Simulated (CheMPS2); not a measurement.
**SiH3F (SMILES [H][Si]([H])([H])F), step by step**

Aim: a single-point energy (singlet SiH3F, DMRG-CASCI(12 orbitals)/cc-pVTZ), then a single-point energy (doublet SiH3F+, DMRG-CASCI(12 orbitals)/cc-pVTZ) of FH3Si. 

The results are computed with CheMPS2 1.8.12.

## Step 1: The structure to begin with

SiH3F: 5 atoms, total charge 0, spin state singlet. As SMILES, `[H][Si]([H])([H])F`. The coordinates come from a GFN2-xTB relaxation.

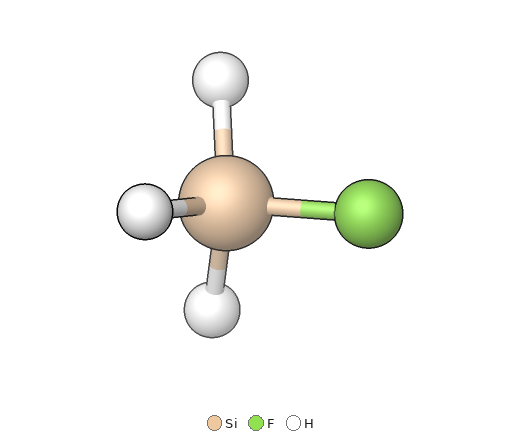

Viewed from a chosen angle; silicon light orange, fluorine green, hydrogen white.

## Step 2: The energy at DMRG-CASCI(12 orbitals)/cc-pVTZ (ground state) (run 2)

prepare.py reads:

```python
from pyscf import ao2mo, gto, mcscf, mp, scf
from pyscf.tools import fcidump

mol = gto.M(atom="""
Si
F 1 1.605741
H 1 1.453907 2 105.09502
H 1 1.454081 3 113.43858 2 114.34149
H 1 1.453972 3 113.47154 2 -114.28784
""", basis="cc-pvtz", charge=0, spin=0, verbose=3, max_memory=2000)
print("basis functions: %d" % (mol.nao))
mf = scf.RHF(mol)
mf.conv_tol = 1e-10
mf.max_cycle = 200
mf.kernel()
if not mf.converged:
    mf = mf.newton().run(mf.mo_coeff, mf.mo_occ)
print(f"E(HF): {mf.e_tot:.10f}")
# natural orbitals of MP2 give a compact matrix product state
occ_no, mo = mcscf.addons.make_natural_orbitals(mp.MP2(mf, frozen=6).run())
mf.mo_coeff = mo
# FCIDUMP for the DMRG program
cas = mcscf.CASCI(mf, 12, 10)
h1, ecore = cas.get_h1eff()
fcidump.from_integrals("FCIDUMP", h1, cas.get_h2eff(), 12, 10, nuc=ecore, ms=0)
# FCI check
ci = mcscf.CASCI(mf, 12, (5, 5))
ci.fix_spin_(ss=0)
ci.fcisolver.conv_tol = 1e-10
ci.fcisolver.max_cycle = 200
ci.kernel()
print("E(FCI): %.10f" % (ci.e_tot))
```

chemps2.input reads:

```
FCIDUMP = FCIDUMP
GROUP = 0
MULTIPLICITY = 1
NELECTRONS = 10
IRREP = 0
EXCITATION = 0
SWEEP_STATES = 75, 100, 100
SWEEP_ENERGY_CONV = 1e-04, 1e-04, 1e-06
SWEEP_MAX_SWEEPS = 3, 3, 6
SWEEP_NOISE_PREFAC = 0.05, 0.005, 0.0
SWEEP_DVDSON_RTOL = 3e-06, 3e-06, 3e-07
NOCC = 0
NACT = 12
NVIR = 0
MOLCAS_FIEDLER = TRUE
PRINT_CORR = TRUE
TMP_FOLDER = .
```

Command:

```bash
$ python prepare.py && chemps2 --file=chemps2.input
```

The program printed:

```text
$ python prepare.py
basis functions: 106
converged SCF energy = -390.223861033957
E(HF): -390.2238610340
E(RMP2) = -390.607711184945  E_corr = -0.383850150988396
E(SCS-RMP2) = -390.612009599048  E_corr = -0.388148565091613
CASCI E = -390.336224660789  E(CI) = -25.0015815921745  S^2 = 0.0000000
E(FCI): -390.3362246608

$ chemps2 --file=chemps2.input

Running chemps2 version 1.8.12 () with the following options:

[... 56 lines left out ...]
***     Maximum discarded weight = 0
[... 32 lines left out ...]
***     Minimum energy           = -390.336129908494
[... 7 lines left out ...]
***     Maximum discarded weight = 6.91862635386343e-06
[... 14 lines left out ...]
***     Maximum discarded weight = 2.65774568069906e-06
[... 14 lines left out ...]
***     Maximum discarded weight during the last sweep     = 3.72644471372556e-06
[... 12 lines left out ...]
***     Minimum energy           = -390.336188424548
[... 8 lines left out ...]
***     Maximum discarded weight = 3.84284838959195e-06
[... 14 lines left out ...]
***     Maximum discarded weight during the last sweep     = 3.84744881888518e-06
[... 89 lines left out ...]
   Columns 9 to 12

    0.001070    0.000031    0.001363    0.000930
    0.001068    0.000031    0.001335    0.000956
    0.000595    0.000041    0.000734    0.000437
[... 8 lines of this table left out ...]
    0.001894    0.000020    0.000325   -0.000008

--------------------------------------------------------
Two-orbital mutual information = 0.5 * ( s1(i) + s1(j) - s2(i,j) ) * ( 1 - delta(i,j) )
Hamiltonian index order is used!

   Columns 1 to 8

    0           0.003731    0.007852    0.001578    0.001247    0.001345    0.001306    0.006694
    0.003731    0           0.001573    0.008985    0.001249    0.001344    0.006530    0.001451
    0.007852    0.001573    0           0.005643    0.007289    0.007698    0.006857    0.039425
[... 8 lines of this table left out ...]
    0.005537    0.009982    0.001292    0.002762    0.000268    0.000200    0.001822    0.000188

   Columns 9 to 12

    0.011092    0.000190    0.011276    0.005537
    0.011079    0.000190    0.006655    0.009982
    0.002942    0.000846    0.002913    0.001292
[... 8 lines of this table left out ...]
    0.006896    0.000045    0.002196    0

--------------------------------------------------------
```

It took 30 s on 1 thread of Arm Neoverse V2, shared host; peak memory 0.37 GiB.

## Step 3: The doublet cation: a single-point energy at DMRG-CASCI(12 orbitals)/cc-pVTZ (ground state) (run 5)

integrals.py reads:

```python
from pyscf import ao2mo, gto, mcscf, mp, scf
from pyscf.tools import fcidump

geom = """
Si    -0.00132281     0.00228657    -0.17685947
F      0.02052243    -0.03616936     2.85722811
H      2.64612680     0.02084368    -0.91126373
H     -1.34034495     2.30342497    -0.85676403
H     -1.32498147    -2.29038586    -0.91234088
"""
mol = gto.M(
    atom=geom,
    basis="cc-pvtz",
    unit="bohr",
    charge=1,
    spin=1,
    verbose=4,
    max_memory=2000,
)
print("nao                      = %d" % (mol.nao))
mf = scf.ROHF(mol)
mf.conv_tol = 1e-10
mf.max_cycle = 200
mf.kernel()
if not mf.converged:
    mf = mf.newton().run(mf.mo_coeff, mf.mo_occ)
print(f"E(HF)                    = {mf.e_tot:.10f}")
# rotate to MP2 natural orbitals
occ_no, mo = mcscf.addons.make_natural_orbitals(mp.MP2(mf.to_uhf(), frozen=6).run())
mf.mo_coeff = mo
# write the integrals of the correlated orbitals
cas = mcscf.CASCI(mf, 12, 9)
h1, ecore = cas.get_h1eff()
fcidump.from_integrals("FCIDUMP", h1, cas.get_h2eff(), 12, 9, nuc=ecore, ms=1)
# exact diagonalisation in the same space
ci = mcscf.CASCI(mf, 12, (5, 4))
ci.fix_spin_(ss=0.75)
ci.fcisolver.conv_tol = 1e-10
ci.fcisolver.max_cycle = 200
ci.kernel()
print(f"FCI energy               = {ci.e_tot:.10f}")
```

dmrg.input reads:

```
FCIDUMP = FCIDUMP
GROUP = 0
MULTIPLICITY = 2
NELECTRONS = 9
IRREP = 0
EXCITATION = 0
SWEEP_STATES = 25, 50, 100, 100
SWEEP_ENERGY_CONV = 1e-04, 1e-04, 1e-04, 1e-06
SWEEP_MAX_SWEEPS = 4, 2, 3, 6
SWEEP_NOISE_PREFAC = 0.05, 0.05, 0.005, 0.0
SWEEP_DVDSON_RTOL = 3e-06, 3e-06, 3e-06, 3e-07
NOCC = 0
NACT = 12
NVIR = 0
MOLCAS_FIEDLER = TRUE
PRINT_CORR = FALSE
TMP_FOLDER = .
```

Command:

```bash
$ python integrals.py && chemps2 --file=dmrg.input
```

The program printed:

```text
$ python integrals.py

[... 86 lines left out ...]
sorting_mo_energy = False
[... 105 lines left out ...]
***     Maximum discarded weight = 0.000147821100743582
[... 22 lines left out ...]
***     Maximum discarded weight = 0.000282614751545669
[... 21 lines left out ...]
***     Maximum discarded weight = 0.00028393968005021
[... 28 lines left out ...]
***     Minimum energy           = -389.87871044653
[... 22 lines left out ...]
***     Maximum discarded weight = 2.54604603748026e-06
[... 21 lines left out ...]
***     Maximum discarded weight = 4.15478465614609e-06
[... 29 lines left out ...]
***     Maximum discarded weight during the last sweep     = 4.17803608433403e-06
******************************************************************
```

It took 37 s on 1 thread of Arm Neoverse V2, shared host; peak memory 0.32 GiB.

## Step 4: What came out

```
                                            quantity          value
run 2, DMRG-CASCI(12 orbitals)/cc-pVTZ: total energy  -390.33619 Eh
                        doublet cation: total energy  -389.87905 Eh
```
